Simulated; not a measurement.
# Calculations on C$_{2}$H$_{5}$O

### Relaxation

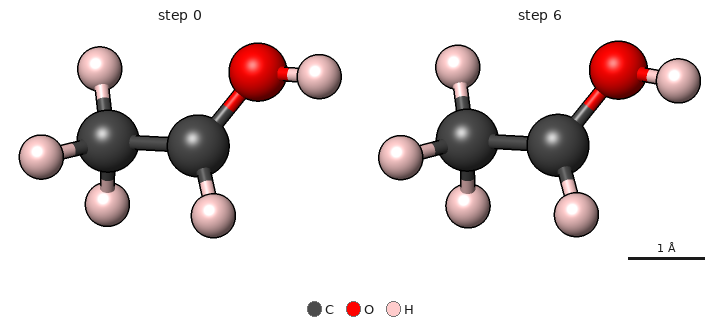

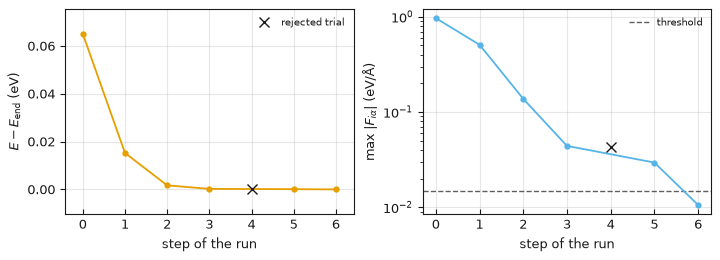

First and last geometry of a relaxation of C₂H₅O (charge +1), with the history of the run. Style: ball-and-stick. Shown from a free direction.

The run was meant to prepare an end point of a later path (torsion) calculation, from a guessed geometry; whether the relaxed structure still is that end point isn't judged here.

Method: RKS PBE/def2-SVP.

The input:
```yaml
crystal:
  periodic: [false, false, false]
  atoms:
    - { symbol: C, position_ang: [-0.32842, 0.6461, -0.58292] }
    - { symbol: C, position_ang: [0.27851, -0.20472, 0.40334] }
    - { symbol: O, position_ang: [0.03783, -1.43521, 0.42541] }
    - { symbol: H, position_ang: [-0.98306, 0.10243, -1.26205] }
    - { symbol: H, position_ang: [0.45055, 1.18388, -1.1386] }
    - { symbol: H, position_ang: [-0.87124, 1.45986, -0.08539] }
    - { symbol: H, position_ang: [0.95633, 0.24959, 1.13464] }
    - { symbol: H, position_ang: [0.4595, -2.00193, 1.10557] }
total_charge: 1
basis:
  gaussian: { orbitals: def2-SVP }
hamiltonian:
  xc: pbe
relax:
  f_tol: 0.015
  max_steps: 40
```

Run as
```bash
dft run input.yaml --threads 1 --pin off --max-ram 2048MiB --backend cpu --events-out ev --progress --plain --runs-dir out
```

Question: What do the curves and the structures tell?

Answer: It converged. Over 5 accepted moves (6 points after the start) the energy falls by 0.065 eV. The largest force component goes from 0.97 to 0.011 eV/Å. The line search rejected the trial step at point 4 of the run, counted from 0. H8 moves most after the best rigid fit: 0.061 Å. Largest moves by element: H 0.061 Å, O 0.028 Å, C 0.021 Å. Among the contacts that change: C1–H5 1.098 → 1.119 Å, C2–O3 1.254 → 1.274 Å, C2–H7 1.096 → 1.113 Å, C1–H4 1.089 → 1.105 Å. Among the angles between lasting bonds that change: C2–O3–H8 119.8° → 114.5°, C1–C2–H7 118.3° → 120.9°, O3–C2–H7 120.9° → 118.6°. Cost: 5.4 s on 1 thread of Intel(R) Xeon(R) 6975P-C (Granite Rapids), with other jobs on the host, peak memory 0.13 GiB.

### Relaxation

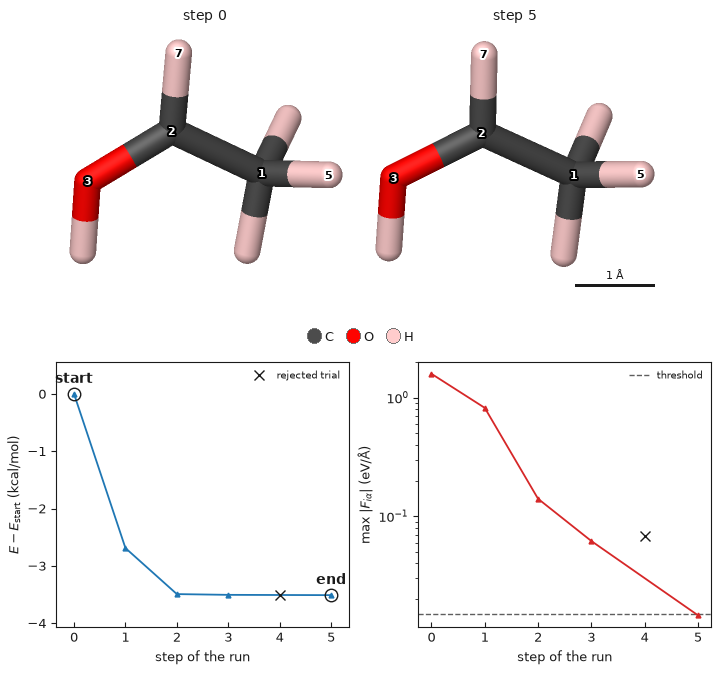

First and last geometry of a relaxation of C2H5O (charge +1), with the history of the run. Style: stick. Shown at a tilt.

The run was meant to prepare an end point of a later path (torsion) calculation, from a guessed geometry; whether the relaxed structure still is that end point isn't judged here.

These are results of RKS PBE/def2-SVP, not measurements. Settings: no spin polarisation; force threshold 0.015 eV/Å; at most 40 steps.

Did the run converge, and what did it change?

Answer. It converged. The energy falls by 3.51 kcal/mol in 4 accepted moves (5 points after the start). The largest force component goes from 1.6 to 0.015 eV/Å. The line search rejected the trial step at point 4 of the run, counted from 0. The largest move after the best rigid fit is that of an H atom, 0.10 Å. By element the largest moves are H 0.10 Å, O 0.08 Å, C 0.04 Å. Some distances before and after: C–H 1.098 → 1.118 Å, C–H 1.089 → 1.107 Å, C–O 1.254 → 1.272 Å, C–C 1.437 → 1.451 Å. Among the angles between lasting bonds that change: O–C–H 120.9° → 112.3°, C–C–O 120.8° → 126.6°, C–O–H 119.8° → 114.6°.

```csv
step,"E − E(0), kcal/mol","largest force component, eV/Å",note
0,0.00,1.5855,
1,-2.69,0.8190,
2,-3.49,0.1403,
3,-3.51,0.0618,
4,-3.51,0.0681,rejected
5,-3.51,0.0146,
```

### Path

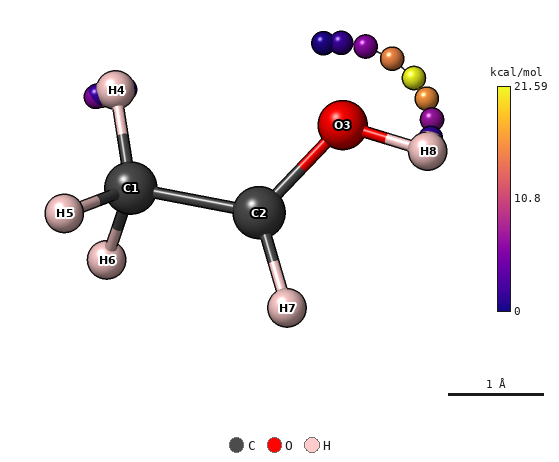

A nudged-elastic-band calculation for C2H5O (charge +1). Images are numbered from 0 (start) to 8 (end). The start is drawn whole; smaller spheres mark the moving atoms (H) in the later images, joined by lines and coloured by the energy of the image relative to the start. A ball-and-stick model, seen at a tilt.

Method: RKS PBE/def2-SVP. Run with 7 movable images; climbing image; force threshold 0.05 eV/Å; iteration limit 60; starting path through a guess of the saddle point.

### What moves, how far, and at what cost in energy?

The motion is a rotation about the C2–O3 bond by about 180°. No bond forms or breaks between the ends. Bond angles that change up to the highest image, for instance: C2–O3–H8 114.5° → 152.8°, C1–C2–O3 120.4° → 123.8°. The highest point, image 4, lies 21.6 kcal/mol above the start and 21.0 kcal/mol above the end; the end is at +0.6 kcal/mol relative to the start. The band converged in 15 iterations. The largest component of the band force went from 14 to 0.022 eV/Å. The climbing image converged on the top of the path. Its vibrational analysis gives one imaginary mode (1067i cm⁻¹), as a transition state must have.
